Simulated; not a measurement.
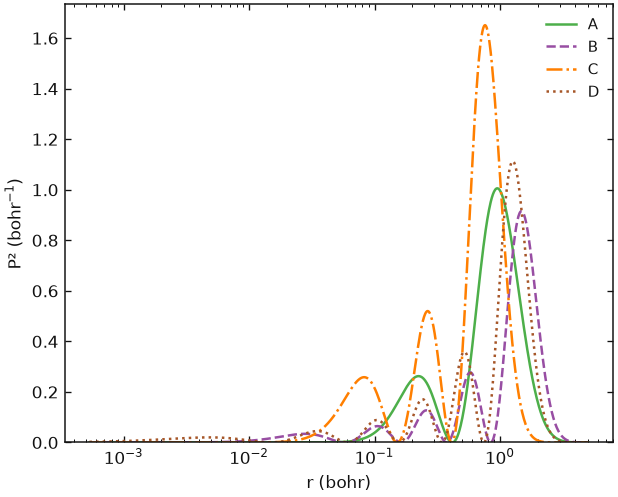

Pu⁵⁺ (Z = 94, 89 electrons); electrons: [Rn] 5f3 (high spin). Method: scalar-relativistic Kohn-Sham, PBE, spin-polarised, spherical densities, finite nucleus; computed with the in-house radial solver.

```
Z 94
configuration [Rn] 5f3
relativity scalar-relativistic
functional pbe,pbe
spin polarised
nucleus finite rms 5.8948 fm
c 137.035999084
```

The plot shows the radial probability densities P² of 6p up, 6s up, 5d up and 5f up.

Which curve belongs to which orbital?

A is 5f up; B is 6p up; C is 5d up; D is 6s up. 5d up: outer maximum at 0.760 bohr, ⟨r⟩ = 0.835 bohr, 2 nodes, eigenvalue −168.2 eV; 5f up: outer maximum at 0.953 bohr, ⟨r⟩ = 1.17 bohr, 1 node, eigenvalue −60.1 eV; 6s up: outer maximum at 1.27 bohr, ⟨r⟩ = 1.35 bohr, 5 nodes, eigenvalue −105.6 eV; 6p up: outer maximum at 1.48 bohr, ⟨r⟩ = 1.61 bohr, 4 nodes, eigenvalue −75.5 eV.

Timing: the run behind this took 0.31 s on one thread (processor not recorded).
